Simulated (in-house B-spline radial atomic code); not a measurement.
# As²¹⁺: binding energies from hole states

Aim: the cost of two holes at once in As²¹⁺, against the sum of the two single holes.

The numbers are computed with in-house B-spline radial atomic code version 1 (Dirac-Hartree-Fock, average of configuration, Fermi nucleus, basis-set limit), except any that are marked as measured or tabulated.

**1. Starting point**

| Quantity | Value |
| --- | --- |
| element | arsenic (Z = 33) |
| charge | +21 |
| electrons | 12 |
| configuration | [Ne] 3s2 |
| Hamiltonian | Dirac-Coulomb |
| nucleus | Fermi, rms radius 4.097 fm |

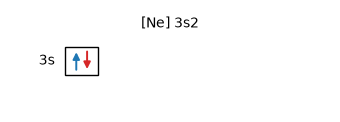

Occupation of the outer shells (arrows by Hund's rule).

Settings of the run:

```ini
Z = 33
electrons = 12.0
configuration = [Ne] 3s2
hamiltonian = dirac
method = hf
spin_polarised = False
nucleus = fermi
rms_radius = 4.0968
mass_number = 75
atomic_mass = 74.921594562
speed_of_light = 137.035999084
```

From the earlier run of the reference: total energy -1996.693472 hartree. Levels, eight at most:

```csv
orbital,occupation,energy (eV),<r> (bohr)
1s1/2,2,-12862.4,0.04545
2s1/2,2,-2440.55,0.1982
2p1/2,2,-2272.02,0.1715
2p3/2,4,-2233.98,0.1749
3s1/2,2,-907.81,0.4998
```

Single holes known from earlier runs (ΔSCF): 1s 12840.3 eV, 2p1/2 2267.51 eV, 2p3/2 2229.67 eV, 3s 907.63 eV.

**2. The 1s and 1s holes**

The settings differ from step 1 so:

```diff
@@ -1,4 +1,4 @@
 Z = 33
-electrons = 12.0
-configuration = [Ne] 3s2
+electrons = 10.0
+configuration = 2s2 2p6 3s2
 hamiltonian = dirac
```

The program writes no log. Results of the run, from its result record (rounded, main fields):

```text
status: converged
iterations: 8
energy [hartree]: {"total": -1033.67480963, "kinetic": 1056.44999267, "nuclear": -2271.11515599, "coulomb": 214.060376032, "exact_exchange": -33.0700223458}
breit [hartree]: {"gaunt": 0.1758147, "retardation": -0.00175759, "frequency_dependence": -2.114386e-06}
qed [hartree]: {"self_energy": 0.1154518, "uehling": -0.00994194, "wichmann_kroll": 9.557374e-05}
recoil [hartree]: 0.007500802
total_with_corrections [hartree]: -1033.38764839
orbitals [hartree, bohr; first row names the columns]:
  - ["name", "occ", "eps", "<r>"]
  - ["2s1/2", 2.0, -101.0511, 0.19001]
  - ["2p1/2", 2.0, -96.732217, 0.16119]
  - ["2p3/2", 4.0, -95.013277, 0.16465]
  - ["3s1/2", 2.0, -38.532359, 0.47148]
sum_r [bohr^k]: {"-1": 68.82173, "1": 2.303967, "2": 0.7840199}
energy_minus_base [hartree]: 963.018663
energy_minus_base_with_corrections [hartree]: 961.613443
```

Run time: 0.19 s. Hardware: 1 thread, shared host.

energy_minus_base is the energy less that of the reference run.

**3. The 2p3/2 and 2p1/2 holes**

In configurations, a minus sign after the shell means j = l − 1/2 and a plus sign j = l + 1/2; the count of electrons follows.

The settings differ from step 2 so:

```diff
@@ -2,3 +2,3 @@
 electrons = 10.0
-configuration = 2s2 2p6 3s2
+configuration = 1s2 2s2 2p-1 2p+3 3s2
 hamiltonian = dirac
```

Results of the run:

```text
status: converged
iterations: 7
energy [hartree]: {"total": -1826.66552092, "kinetic": 1874.90590163, "nuclear": -3916.60075594, "coulomb": 256.718988104, "exact_exchange": -41.6896547273}
breit [hartree]: {"gaunt": 0.8938024, "retardation": -0.06898532, "frequency_dependence": -0.00308761}
qed [hartree]: {"self_energy": 0.7929766, "uehling": -0.07738749, "wichmann_kroll": 0.0007435917}
recoil [hartree]: 0.01130733
total_with_corrections [hartree]: -1825.11615145
orbitals [hartree, bohr; first row names the columns]:
  - ["name", "occ", "eps", "<r>"]
  - ["1s1/2", 2.0, -485.51644, 0.045353]
  - ["2s1/2", 2.0, -98.026515, 0.19438]
  - ["2p1/2", 1.0, -93.389783, 0.16655]
  - ["2p3/2", 3.0, -91.725371, 0.16994]
  - ["3s1/2", 2.0, -37.992195, 0.47777]
sum_r [bohr^k]: {"-1": 118.6853, "1": 2.111362, "2": 0.7508406}
energy_minus_base [hartree]: 170.027952
energy_minus_base_with_corrections [hartree]: 169.884939
```

Run time: 0.21 s. Hardware: 1 thread, shared host.

**4. The 2p3/2 and 3s holes**

The settings differ from step 3 so:

```diff
@@ -2,3 +2,3 @@
 electrons = 10.0
-configuration = 1s2 2s2 2p-1 2p+3 3s2
+configuration = 1s2 2s2 2p-2 2p+3 3s1
 hamiltonian = dirac
```

Results of the run:

```text
status: converged
iterations: 8
energy [hartree]: {"total": -1879.11566896, "kinetic": 1929.35042662, "nuclear": -4046.32470489, "coulomb": 284.474713436, "exact_exchange": -46.6161041305}
breit [hartree]: {"gaunt": 0.981441, "retardation": -0.07885052, "frequency_dependence": -0.003161592}
qed [hartree]: {"self_energy": 0.7796435, "uehling": -0.07630417, "wichmann_kroll": 0.000733302}
recoil [hartree]: 0.01123734
total_with_corrections [hartree]: -1877.50093003
orbitals [hartree, bohr; first row names the columns]:
  - ["name", "occ", "eps", "<r>"]
  - ["1s1/2", 2.0, -481.52145, 0.045401]
  - ["2s1/2", 2.0, -96.014893, 0.19632]
  - ["2p1/2", 2.0, -90.559529, 0.16877]
  - ["2p3/2", 3.0, -89.194021, 0.17206]
  - ["3s1/2", 1.0, -37.483251, 0.48339]
sum_r [bohr^k]: {"-1": 122.6163, "1": 1.820534, "2": 0.5383219}
energy_minus_base [hartree]: 117.577804
energy_minus_base_with_corrections [hartree]: 117.500161
```

Run time: 0.23 s. Hardware: 1 thread, shared host.

**5. What the holes cost**

| two holes | ΔSCF (eV) | less the two single holes (eV) |
| --- | --- | --- |
| 1s and 1s | 26205.1 | 524.51 |
| 2p3/2 and 2p1/2 | 4626.70 | 129.52 |
| 2p3/2 and 3s | 3199.46 | 62.16 |

Two holes cost more than the sum of each, because the second electron leaves a more charged ion. The excess runs from 62.2 eV (2p3/2 and 3s) to 524.5 eV (1s and 1s); it tends to be largest where both holes are compact. Values are for the free ion, measured from the vacuum level.
